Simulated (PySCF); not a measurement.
# Frequency calculation of C4H2F2N2

System: C4H2F2N2, SMILES Fc1ccc(F)nn1.
Method: PBE0/pcSseg-1 displacements along normal modes, gas phase (PySCF 2.14.0).

The input sets isotopic masses.

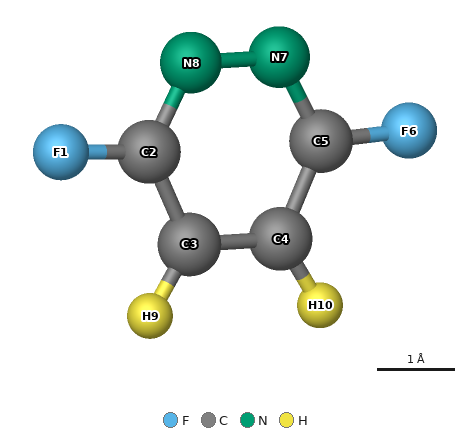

The structure as given in the input (ball-and-stick view, seen at a tilt; atoms are numbered from 1 in the order of the input).

The input
```
{"job": {"xc": "PBE0", "basis": "pcSseg-1", "grid": 2, "temperatures": [100, 500], "kind": "vib", "mass_numbers": [19, 13, 12, 12, 12, 19, 14, 14, 1, 1]}, "charge": 0, "multiplicity": 1}
F      2.625531    -0.488364    -0.052074
C      1.301761    -0.428716    -0.061748
C      0.683324     0.807809     0.135958
C     -0.687953     0.801384     0.114437
C     -1.288275    -0.440859    -0.102348
F     -2.611083    -0.512931    -0.133952
N     -0.648492    -1.564588    -0.280866
N      0.678453    -1.558360    -0.260089
H      1.270338     1.707611     0.295369
H     -1.288074     1.695633     0.255202
```

The first line tells a small driver script what to run in PySCF; the rest is the geometry in Å.

Run on 1 CPU thread, shared host.

Launch command:
```bash
OMP_NUM_THREADS=1 python <driver script> task.json out
```

What the program printed
```
mode    cm-1    km/mol   phi_rrr   E(+)/cm-1  E(-)/cm-1
  1    150.10     0.39      -0.6      27.18      27.18
  2    358.01     0.00      -0.2      64.62      64.76
  3    370.46     1.65      -4.2      66.55      66.86
  4    463.42     0.00      -0.2      83.52      83.51
  5    488.11     4.01       0.1      87.94      87.89
  6    502.30     0.73     -17.4      89.80      91.05
  7    553.67     1.37       0.3     100.14     100.00
  8    645.17     0.27       0.0     116.16     116.15
  9    768.13     0.09      -0.2     138.33     138.32
 10    788.85    44.50      -0.6     141.99     142.02
 11    865.37    61.96       0.2     157.39     157.22
 12    896.28     9.43     -83.8     158.34     164.38
 13    990.19     0.00      -0.1     179.96     179.83
 14   1055.67     0.14      -0.5     190.10     190.09
 15   1118.55    14.86     -59.5     199.95     204.23
 16   1270.25    80.12     -33.3     227.65     230.01
 17   1280.74    39.26     -21.9     230.04     231.64
 18   1330.01     1.37     -52.3     237.63     241.39
 19   1396.63    14.98      16.1     252.03     250.88
 20   1492.98   448.62     -11.6     268.40     269.21
 21   1624.36    17.21     -18.6     291.91     293.27
 22   1664.52     5.53     188.6     306.58     293.02
 23   3227.58     0.00      -2.7     583.57     583.77
 24   3240.27     2.24   -1367.5     536.81     635.13
```

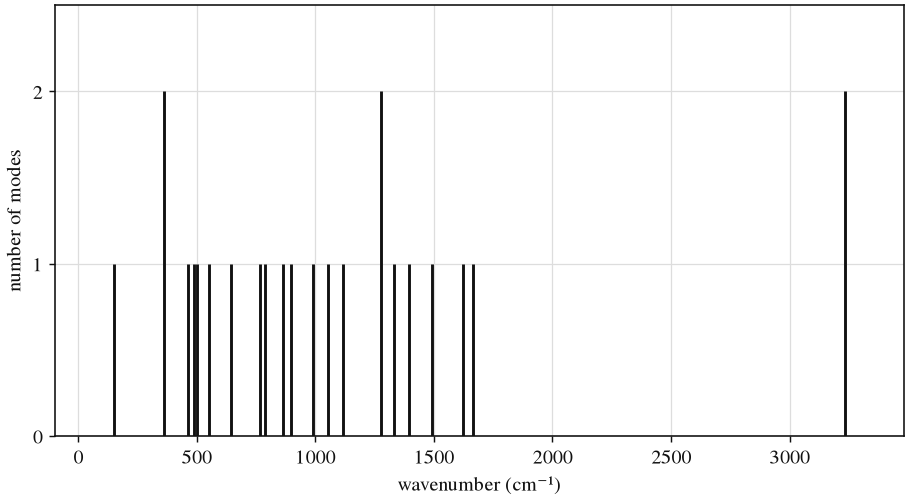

Harmonic vibrational wavenumbers from the force constants; neighbouring modes closer than 14 cm⁻¹ are counted in one stick. 24 modes from 150 to 3240 cm⁻¹, none imaginary.

Results in brief

| quantity | value |
| --- | --- |
| outcome | converged |
| wavenumbers, lowest and highest | 150 and 3240 cm⁻¹ |
| wall time | 15 min |
| peak memory | 0.72 GiB |

Hardware used: one thread of Intel Xeon at 2.8 GHz. The machine was shared with other jobs.
